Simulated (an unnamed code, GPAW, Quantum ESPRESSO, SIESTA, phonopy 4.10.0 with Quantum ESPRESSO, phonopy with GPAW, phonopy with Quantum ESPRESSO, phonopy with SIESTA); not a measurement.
## KGe3 (Pm-3m): zone-centre modes from displaced atoms

Is this structure of KGe3 (Pm-3m) stable at the zone centre, and do the programs agree?

Main program and level: Quantum ESPRESSO 7.5; DFT LDA, scalar-relativistic, plane waves, JTH PAW pseudopotentials (first level).

The structure was built from a prototype and need not be the compound's stable phase.

## Step 1: The structure

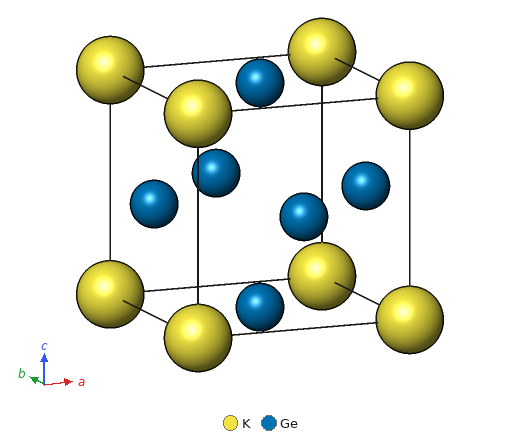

The starting structure, seen slightly off an axis (potassium yellow, germanium blue). Some periodic images of atoms are drawn too.

## Step 2: A probe with smearing

A cheap run with smearing and empty bands tells whether the crystal has a gap, which sets the smearing width and the k meshes later on.

This step: DFT PBEsol, scalar-relativistic, plane waves, PAW; PAW set soft_1 (unnamed code).

input.yaml reads:

```yaml
crystal:
  lattice:
    - [4.98448524, 0.0, 0.0]
    - [0.0, 4.98448524, 0.0]
    - [0.0, 0.0, 4.98448524]
  atoms:
    - { symbol: K, position: [0.0, 0.0, 0.0] }
    - { symbol: Ge, position: [0.0, 0.5, 0.5] }
    - { symbol: Ge, position: [0.5, 0.0, 0.5] }
    - { symbol: Ge, position: [0.5, 0.5, 0.0] }
kpoints:
  mp_grid: { grid: [4, 4, 4] }
hamiltonian:
  xc: pbesol
  pseudopotentials: { kind: paw, paw: { folder: soft_1 }, xc_functional: pbe }
scf:
  occupations: { method: gaussian, width: 0.1 }
output:
  forces: true
  stress: true
  eigenvalues: true
```

Command:

```console
$ dft run input.yaml --threads 4 --pin off --max-ram 9216MiB --backend cpu --events-out ev --progress --plain --runs-dir out
```

Numbers of over 12 decimals in the logs are rounded to 6 here.

The program printed:

```text
Engine: dft, aarch64-unknown-linux-gnu
Pseudopotentials: kind: paw
Pseudopotential: K, paw, valence charge 9, recommended cutoff 420 eV (normal), soft_1/K.paw
Pseudopotential: Ge, paw, valence charge 14, recommended cutoff 420 eV (normal), soft_1/Ge.paw
Functional definition: PBEsol
  exchange = pbesol_x
  correlation = pbesol_c
Crystal: 4 atoms, lattice volume = 123.840 Å³
Basis set: ecut = 420 eV, 2469 PW (Γ), exchange–correlation on 72×72×72 points (8 copies of the dense FFT grid, shifted against one another)
Bands: 31, of which v1, the nominal top of the filled ones, is band 26 counted from 1 (25 counted from 0)
Symmetry: 48 space group operations
Space group: Pm-3m (ITA 221), of the structure as read, at distance tolerance 5.0e-5 Å
k-points: 10 of 64
Non-local potential: K, projectors of the file, l = 0: 3, l = 1: 2, l = 2: 2
Non-local potential: Ge, projectors of the file, l = 0: 2, l = 1: 2, l = 2: 3, l = 3: 1
[...]
Σ components = -14274.056838   (vs F -14274.056838, Δ=0.00e0)
--- Forces (eV/Å), atoms counted from 1 ---
  atom   1  K     -0.00000000     0.00000000    -0.00000000
  atom   2  Ge     0.00000000     0.00000000     0.00000000
  atom   3  Ge     0.00000000    -0.00000000    -0.00000000
  atom   4  Ge     0.00000000     0.00000000     0.00000000
  max |Σ_I F_I| component: 2.16e-29 eV/Å
--- Stress (GPa, compression-positive) ---
       -7.450790       0.000000       0.000000
        0.000000      -7.450790       0.000000
        0.000000       0.000000      -7.450790
  P = ⅓ Tr σ = -7.4508 GPa (-74.508 kbar)
--- Band table (eV; the first three rows and the last of 10) ---
  k-point 0: bands = [... 22 lower, 3.4436, 3.4436, 3.4436, 6.7478, 6.7478, 6.7478, 8.2845, 8.7804, ... 1 higher]
  k-point 1: bands = [... 22 lower, 3.6621, 3.6621, 3.9892, 5.7666, 6.1170, 6.1170, 7.3460, 8.2880, ... 1 higher]
  k-point 2: bands = [... 22 lower, 3.9921, 3.9921, 4.9402, 5.1480, 5.4580, 5.4580, 5.9241, 8.0145, ... 1 higher]
  k-point 9: bands = [... 22 lower, 1.9851, 3.1383, 3.1383, 3.1383, 8.3963, 9.0040, 9.0040, 9.0040, ... 1 higher]
[key lines of the parts left out:]
SCF converged after 8 iterations
Free energy (F): -14274.056838 eV
Fermi energy:    5.040718 eV
```

Run time: 0.8 s. Hardware: 4 threads of Arm Neoverse V2, shared host; peak memory 0.39 GiB; 2.6 s of CPU time.

Worked out from the results:

* pressure: -7.451 GPa
* volume per atom: 30.96 Å³
* gap on the k-mesh: 0 eV

No gap opens on this mesh, so smearing is kept; the start stands at -7.5 GPa.

## Step 3: The level's own cell, Quantum ESPRESSO LDA

A level has its own equilibrium cell, which is sought here; levels that aren't relaxed below take the first one's cell. Plane waves with JTH PAW potentials: the basis doesn't move with the atoms and converges with the cutoff.

This step: DFT LDA, scalar-relativistic, plane waves, JTH PAW pseudopotentials (Quantum ESPRESSO 7.5).

relax.py reads:

```python
import os
import numpy as np
from ase.io import read, write
from ase.calculators.espresso import Espresso, EspressoProfile
from ase.constraints import FixSymmetry
from ase.optimize import BFGS
from ase.filters import FrechetCellFilter

def calculator(label):
    return Espresso(profile=EspressoProfile(command='mpirun -n 4 pw.x -nk 4', pseudo_dir=os.path.abspath('pseudo')), directory=label,
                    pseudopotentials={'K': 'K.upf', 'Ge': 'Ge.upf'}, kpts=(8, 8, 8),
                    input_data=dict(ecutwfc=68.0, ecutrho=340.0, occupations='smearing', smearing='fd', degauss=0.00735, conv_thr=1e-10,
                                    mixing_beta=0.7, electron_maxstep=200, tprnfor=True, tstress=True, disk_io='none'))

atoms = read('POSCAR')
atoms.set_constraint(FixSymmetry(atoms, symprec=1e-3))
atoms.calc = calculator('relax')
opt = BFGS(FrechetCellFilter(atoms), trajectory='relax.traj')
if not opt.run(fmax=0.002, steps=80):
    raise RuntimeError('relaxation not converged')
print('cell', atoms.cell.cellpar().round(4), 'volume per atom', round(atoms.get_volume() / len(atoms), 4))
```

POSCAR reads:

```
K  Ge
 1.0000000000000000
     4.9844852399999997    0.0000000000000000    0.0000000000000000
     0.0000000000000000    4.9844852399999997    0.0000000000000000
     0.0000000000000000    0.0000000000000000    4.9844852399999997
 K   Ge 
   1   3
Direct
  0.0000000000000000  0.0000000000000000  0.0000000000000000
  0.0000000000000000  0.5000000000000000  0.5000000000000000
  0.5000000000000000  0.0000000000000000  0.5000000000000000
  0.5000000000000000  0.5000000000000000  0.0000000000000000
```

Command:

```console
$ python relax.py
```

The program printed:

```text
[clock times left out]
Step          Energy          fmax
BFGS:    0   -14136.296676        1.650366
BFGS:    1   -14136.410818        1.601723
BFGS:    2   -14137.247596        1.174294
BFGS:    3   -14137.761589        0.517941
BFGS:    4   -14137.839586        0.202455
BFGS:    5   -14137.852803        0.020028
BFGS:    6   -14137.852818        0.000152
cell [ 4.3539  4.3539  4.3539 90.     90.     90.    ] volume per atom 20.6335
```

The steps of the relaxation:

```csv
step,energy less that of the first step (eV),volume (Å³)
1,0.0000,123.84
2,-0.1141,121.67
3,-0.9509,104.72
4,-1.4649,90.13
5,-1.5429,80.07
6,-1.5561,82.78
7,-1.5561,82.53
```

| cell as run | before | after | change |
| --- | --- | --- | --- |
| a (Å) | 4.984 | 4.354 | -12.7 % |
| b (Å) | 4.984 | 4.354 | -12.7 % |
| c (Å) | 4.984 | 4.354 | -12.7 % |
| volume (Å³/atom) | 30.96 | 20.63 | -33.4 % |

The relaxed structure:

```
CELL_PARAMETERS angstrom
4.35389 0.00000 0.00000
0.00000 4.35389 0.00000
0.00000 0.00000 4.35389
ATOMIC_POSITIONS crystal
K 0.00000 0.00000 0.00000
Ge 0.00000 0.50000 0.50000
Ge 0.50000 0.00000 0.50000
Ge 0.50000 0.50000 0.00000
```

Worked out from the results:

| Item | Value |
| --- | --- |
| volume per atom | 20.63 Å³ |

The cutoff is raised for this step, since the stress converges more slowly than the forces and a low one would shrink the cell.

## Step 4: Forces on displaced atoms, Quantum ESPRESSO LDA (own cell)

At the zone centre all cells move alike, so single atoms of the unit cell are moved, by 0.02 Å along the few directions that symmetry leaves unlike.

forces.py reads:

```python
import os
import numpy as np
from ase.io import read, write
from ase.calculators.espresso import Espresso, EspressoProfile
from glob import glob

def calculator(label):
    return Espresso(profile=EspressoProfile(command='mpirun -n 4 pw.x -nk 4', pseudo_dir=os.path.abspath('pseudo')), directory=label,
                    pseudopotentials={'K': 'K.upf', 'Ge': 'Ge.upf'}, kpts=(8, 8, 8),
                    input_data=dict(ecutwfc=50.0, ecutrho=250.0, occupations='smearing', smearing='fd', degauss=0.00735, conv_thr=1e-10,
                                    mixing_beta=0.7, electron_maxstep=200, tprnfor=True, tstress=False, disk_io='none'))

forces = []
for name in sorted(glob('POSCAR-*')):
    atoms = read(name, format='vasp')
    atoms.calc = calculator(name.replace('POSCAR', 'disp'))
    forces.append(atoms.get_forces())
    print(name, 'energy', round(atoms.get_potential_energy(), 6), 'eV  largest force', round(float(abs(forces[-1]).max()), 5), 'eV/A', flush=True)
np.save('forces.npy', np.array(forces))
```

POSCAR reads:

```
K  Ge
 1.0000000000000000
     4.3538922000000007    0.0000000000000000    0.0000000000000000
     0.0000000000000000    4.3538922000000007    0.0000000000000000
     0.0000000000000000    0.0000000000000000    4.3538922000000007
 K   Ge 
   1   3
Direct
  0.0000000000000000  0.0000000000000000  0.0000000000000000
  0.0000000000000000  0.5000000000000000  0.5000000000000000
  0.5000000000000000  0.0000000000000000  0.5000000000000000
  0.5000000000000000  0.5000000000000000  0.0000000000000000
```

displace.py reads:

```python
import phonopy
from phonopy.interface.calculator import read_crystal_structure, write_supercells_with_displacements

cell, info = read_crystal_structure('POSCAR', interface_mode='vasp')
ph = phonopy.Phonopy(cell, supercell_matrix=[1, 1, 1], primitive_matrix='P')
ph.generate_displacements(distance=0.02)
write_supercells_with_displacements('vasp', ph.supercell, ph.supercells_with_displacements)
ph.save('phonopy_disp.yaml')
print(len(ph.supercells_with_displacements), 'displaced supercells of', len(ph.supercell), 'atoms')
```

Command:

```console
$ python displace.py
$ python forces.py
```

The program printed:

```text
POSCAR-001 energy -14137.84098 eV  largest force 0.11693 eV/A
POSCAR-002 energy -14137.84221 eV  largest force 0.04434 eV/A
```

The largest force components lie between 0.044 and 0.12 eV/Å. The forces are taken at 50 Ry, well under the cutoff of the relaxation, so they carry a larger basis error.

## Step 5: Force constants by phonopy, Quantum ESPRESSO LDA (own cell)

Forces over shifts give the constants, symmetry fills in the rest, and the drift of the forces is removed so that the acoustic modes vanish at Γ.

phonons.py reads:

```python
import numpy as np
import phonopy

ph = phonopy.load('phonopy_disp.yaml', produce_fc=False, is_nac=False)
f = np.load('forces.npy')
ph.forces = f - f.mean(axis=1, keepdims=True)
ph.produce_force_constants()
ph.symmetrize_force_constants()
ph.run_qpoints([[0, 0, 0]])
print('THz', np.round(ph.qpoints.frequencies[0], 3))
ph.set_irreps([0, 0, 0], degeneracy_tolerance=0.05)
ph.show_irreps()
```

Command:

```console
$ python phonons.py
```

The program printed:

```text
THz [-3.429 -3.429 -3.429 -0.     0.     0.     2.432  2.432  2.432  6.849
  6.849  6.849]

-------------------------------
  Irreducible representations
-------------------------------
q-point: [0. 0. 0.]
Point group: m-3m
Point group at q-point: m-3m

Original rotation matrices:

     1         2         3         4         5         6
 --------  --------  --------  --------  --------  --------
  1  0  0  -1  0  0   0 -1  0   0  1  0  -1  0  0   1  0  0
  0  1  0   0 -1  0   1  0  0  -1  0  0   0 -1  0   0  1  0
  0  0  1   0  0 -1   0  0  1   0  0 -1   0  0  1   0  0 -1

     7         8         9        10        11        12
 --------  --------  --------  --------  --------  --------
  0  1  0   0 -1  0   1  0  0  -1  0  0   0 -1  0   0  1  0
 -1  0  0   1  0  0   0 -1  0   0  1  0  -1  0  0   1  0  0
  0  0  1   0  0 -1   0  0 -1   0  0  1   0  0 -1   0  0  1

    13        14        15        16        17        18
 --------  --------  --------  --------  --------  --------
 -1  0  0   1  0  0   0  1  0   0 -1  0   0  0  1   0  0 -1
  0  1  0   0 -1  0   1  0  0  -1  0  0   1  0  0  -1  0  0
  0  0 -1   0  0  1   0  0 -1   0  0  1   0  1  0   0 -1  0

    19        20        21        22        23        24
 --------  --------  --------  --------  --------  --------
  0  0  1   0  0 -1   0  0  1   0  0 -1   0  0  1   0  0 -1
  0 -1  0   0  1  0  -1  0  0   1  0  0   0  1  0   0 -1  0
  1  0  0  -1  0  0   0 -1  0   0  1  0  -1  0  0   1  0  0

    25        26        27        28        29        30
 --------  --------  --------  --------  --------  --------
  0  0 -1   0  0  1   0  0 -1   0  0  1   0  0 -1   0  0  1
  1  0  0  -1  0  0   0 -1  0   0  1  0  -1  0  0   1  0  0
  0 -1  0   0  1  0  -1  0  0   1  0  0   0  1  0   0 -1  0

    31        32        33        34        35        36
 --------  --------  --------  --------  --------  --------
  0  0 -1   0  0  1   0  1  0   0 -1  0   1  0  0  -1  0  0
[...]
37        38        39        40        41        42
 --------  --------  --------  --------  --------  --------
[...]
43        44        45        46        47        48
 --------  --------  --------  --------  --------  --------
[...]
Transformation matrix:

 1.000  0.000  0.000
 0.000  1.000  0.000
 0.000  0.000  1.000

Rotation matrices after transformation matrix:

     E         i        C4        S4       C4^2       sgh
 --------  --------  --------  --------  --------  --------
[...]
C4        S4       C4^2       sgh       C2        sgd
 --------  --------  --------  --------  --------  --------
[...]
C4^2       sgh       C2        sgd       C3        S6
 --------  --------  --------  --------  --------  --------
[...]
C2        sgd       C3        S6        C4        S4
 --------  --------  --------  --------  --------  --------
[...]
C3        S6        C2        sgd       C3        S6
 --------  --------  --------  --------  --------  --------
[...]
C4        S4        C3        S6        C4        S4
 --------  --------  --------  --------  --------  --------
[...]
0  1  0   0 -1  0   0  0  1   0  0 -1   0  0  1   0  0 -1
  1  0  0  -1  0  0   1  0  0  -1  0  0   0 -1  0   0  1  0

    C3        S6        C2        sgd       C3        S6
 --------  --------  --------  --------  --------  --------
  0 -1  0   0  1  0  -1  0  0   1  0  0   0 -1  0   0  1  0
  0  0  1   0  0 -1   0  0  1   0  0 -1   0  0 -1   0  0  1
 -1  0  0   1  0  0   0  1  0   0 -1  0   1  0  0  -1  0  0

    C2        sgd       C3        S6        C4        S4
 --------  --------  --------  --------  --------  --------
 -1  0  0   1  0  0   0  1  0   0 -1  0   1  0  0  -1  0  0
  0  0 -1   0  0  1   0  0 -1   0  0  1   0  0 -1   0  0  1
  0 -1  0   0  1  0  -1  0  0   1  0  0   0  1  0   0 -1  0

Character table:

  1 (  -3.429): T1u
    ( 3,   0.0) ( 3, 180.0) ( 1,   0.0) ( 1, 180.0) ( 1, 180.0) ( 1,   0.0)
    ( 1,   0.0) ( 1, 180.0) ( 1, 180.0) ( 1,   0.0) ( 1, 180.0) ( 1,   0.0)
    ( 1, 180.0) ( 1,   0.0) ( 1, 180.0) ( 1,   0.0) ( 0,   0.0) ( 0,   0.0)
    ( 1, 180.0) ( 1,   0.0) ( 0,   0.0) ( 0,   0.0) ( 1,   0.0) ( 1, 180.0)
    ( 0,   0.0) ( 0,   0.0) ( 1, 180.0) ( 1,   0.0) ( 0,   0.0) ( 0,   0.0)
    ( 1,   0.0) ( 1, 180.0) ( 0,   0.0) ( 0,   0.0) ( 1,   0.0) ( 1, 180.0)
    ( 0,   0.0) ( 0,   0.0) ( 1, 180.0) ( 1,   0.0) ( 0,   0.0) ( 0,   0.0)
    ( 1, 180.0) ( 1,   0.0) ( 0,   0.0) ( 0,   0.0) ( 1,   0.0) ( 1, 180.0)

  4 (  -0.000): T1u
    ( 3,   0.0) ( 3, 180.0) ( 1,   0.0) ( 1, 180.0) ( 1, 180.0) ( 1,   0.0)
    ( 1,   0.0) ( 1, 180.0) ( 1, 180.0) ( 1,   0.0) ( 1, 180.0) ( 1,   0.0)
    ( 1, 180.0) ( 1,   0.0) ( 1, 180.0) ( 1,   0.0) ( 0,   0.0) ( 0,   0.0)
    ( 1, 180.0) ( 1,   0.0) ( 0,   0.0) ( 0,   0.0) ( 1,   0.0) ( 1, 180.0)
    ( 0,   0.0) ( 0,   0.0) ( 1, 180.0) ( 1,   0.0) ( 0,   0.0) ( 0,   0.0)
    ( 1,   0.0) ( 1, 180.0) ( 0,   0.0) ( 0,   0.0) ( 1,   0.0) ( 1, 180.0)
    ( 0,   0.0) ( 0,   0.0) ( 1, 180.0) ( 1,   0.0) ( 0,   0.0) ( 0,   0.0)
    ( 1, 180.0) ( 1,   0.0) ( 0,   0.0) ( 0,   0.0) ( 1,   0.0) ( 1, 180.0)

  7 (   2.432): T2u
[...]
10 (   6.849): T1u
    ( 3,   0.0) ( 3, 180.0) ( 1,   0.0) ( 1, 180.0) ( 1, 180.0) ( 1,   0.0)
    ( 1,   0.0) ( 1, 180.0) ( 1, 180.0) ( 1,   0.0) ( 1, 180.0) ( 1,   0.0)
    ( 1, 180.0) ( 1,   0.0) ( 1, 180.0) ( 1,   0.0) ( 0,   0.0) ( 0,   0.0)
    ( 1, 180.0) ( 1,   0.0) ( 0,   0.0) ( 0,   0.0) ( 1,   0.0) ( 1, 180.0)
    ( 0,   0.0) ( 0,   0.0) ( 1, 180.0) ( 1,   0.0) ( 0,   0.0) ( 0,   0.0)
    ( 1,   0.0) ( 1, 180.0) ( 0,   0.0) ( 0,   0.0) ( 1,   0.0) ( 1, 180.0)
    ( 0,   0.0) ( 0,   0.0) ( 1, 180.0) ( 1,   0.0) ( 0,   0.0) ( 0,   0.0)
    ( 1, 180.0) ( 1,   0.0) ( 0,   0.0) ( 0,   0.0) ( 1,   0.0) ( 1, 180.0)
```

Numbers from this step:

- highest optical zone-centre mode (no LO-TO term): 228.4 cm⁻¹
- lowest optical zone-centre mode: -114.4 cm⁻¹

No LO-TO term; unit eigenvectors of the mass-weighted matrix. The modes at Γ (shares of kinetic energy by element, %) (negative means imaginary):

```
mode  frequency (cm⁻¹)  symmetry  K %  Ge %
   1            -114.4       T1u    5    95
   2            -114.4       T1u    5    95
   3            -114.4       T1u    5    95
   4               0.0       T1u   15    85
   5               0.0       T1u   15    85
   6               0.0       T1u   15    85
   7              81.1       T2u    0   100
   8              81.1       T2u    0   100
   9              81.1       T2u    0   100
  10             228.4       T1u   79    21
  11             228.4       T1u   79    21
  12             228.4       T1u   79    21
```

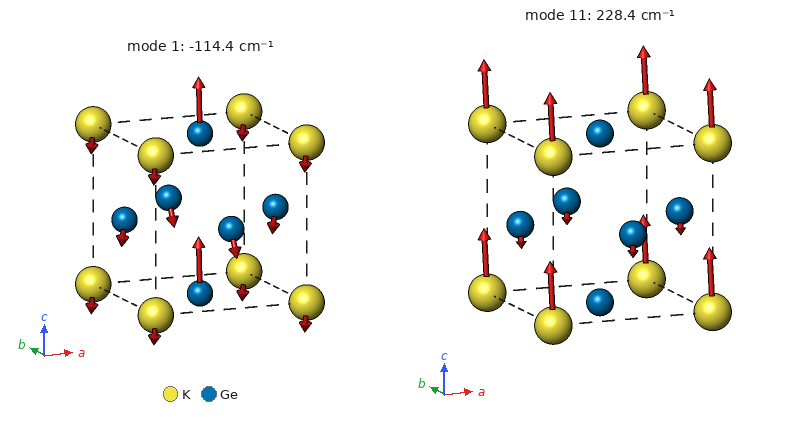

Displacement patterns of modes 1 and 11 at Γ; arrows are exaggerated. Some periodic images of atoms are drawn too.

The lowest optical mode at Γ is imaginary, 114i cm⁻¹.

## Step 6: Relaxing the cell, GPAW LDA

A level has its own equilibrium cell, which is sought here; levels that aren't relaxed below take the first one's cell. Plane waves don't move with the atoms and converge with the cutoff; the PAW setups add fixed atomic parts.

This step: DFT LDA, scalar-relativistic, plane waves, GPAW PAW setups (GPAW 26.7.0).

relax.py reads:

```python
import os
import numpy as np
from ase.io import read, write
from gpaw import GPAW, PW, FermiDirac
from ase.constraints import FixSymmetry
from ase.optimize import BFGS
from ase.filters import FrechetCellFilter

def calculator(label):
    return GPAW(mode=PW(650), xc='LDA', kpts={'size': (10, 10, 10), 'gamma': True}, occupations=FermiDirac(0.1),
                convergence={'forces': 1e-4, 'density': 1e-7}, maxiter=200, txt=label + '.txt')

atoms = read('POSCAR')
atoms.set_constraint(FixSymmetry(atoms, symprec=1e-3))
atoms.calc = calculator('relax')
opt = BFGS(FrechetCellFilter(atoms), trajectory='relax.traj')
if not opt.run(fmax=0.002, steps=80):
    raise RuntimeError('relaxation not converged')
print('cell', atoms.cell.cellpar().round(4), 'volume per atom', round(atoms.get_volume() / len(atoms), 4))
```

POSCAR is that of step 4.

Command:

```console
$ mpirun -n 4 gpaw python relax.py
```

The program printed:

```text
[clock times left out]
Step          Energy          fmax
BFGS:    0      -15.959695        0.066065
BFGS:    1      -15.959865        0.061590
BFGS:    2      -15.960918        0.000783
cell [ 4.3388  4.3388  4.3388 90.     90.     90.    ] volume per atom 20.419
cell [ 4.3388  4.3388  4.3388 90.     90.     90.    ] volume per atom 20.419
cell [ 4.3388  4.3388  4.3388 90.     90.     90.    ] volume per atom 20.419
cell [ 4.3388  4.3388  4.3388 90.     90.     90.    ] volume per atom 20.419
```

The steps of the relaxation:

| step | energy less that of the first step (eV) | volume (Å³) |
| --- | --- | --- |
| 1 | 0.0000 | 82.53 |
| 2 | -0.0002 | 82.48 |
| 3 | -0.0012 | 81.68 |

```csv
"conventional cell, symmetrised",before,after,change
a (Å),4.354,4.339,-0.3 %
b (Å),4.354,4.339,-0.3 %
c (Å),4.354,4.339,-0.3 %
volume (Å³/atom),20.63,20.42,-1.0 %
```

Final coordinates:

```cif
data_structure
_symmetry_space_group_name_H-M 'P 1'
_symmetry_Int_Tables_number 1
_cell_length_a 4.3388
_cell_length_b 4.3388
_cell_length_c 4.3388
_cell_angle_alpha 90.000
_cell_angle_beta 90.000
_cell_angle_gamma 90.000
_cell_volume 81.68
loop_
_atom_site_label
_atom_site_type_symbol
_atom_site_fract_x
_atom_site_fract_y
_atom_site_fract_z
_atom_site_occupancy
K1 K 0.00000 0.00000 0.00000 1
Ge2 Ge 0.00000 0.50000 0.50000 1
Ge3 Ge 0.50000 0.00000 0.50000 1
Ge4 Ge 0.50000 0.50000 0.00000 1
```

Worked out from the results:

```yaml
volume_per_atom: 20.42 Å³
```

Its volume is 1.0 % below that of the first level. The cutoff is raised for this step, since the stress converges more slowly than the forces and a low one would shrink the cell.

(Part 1 of 3 ends here.)

[Host names and launcher messages were left out of these logs when they were recorded.]

[Logs are printed without paths, hosts, clocks, repeated set-up lines and the standing remarks that a program may print on its own settings, such as how far it seeks lower states.]

[Hosts, paths, dates, database ids (printed as entryN), source tags and the programs' standing remarks are cut or masked in the printed files.]
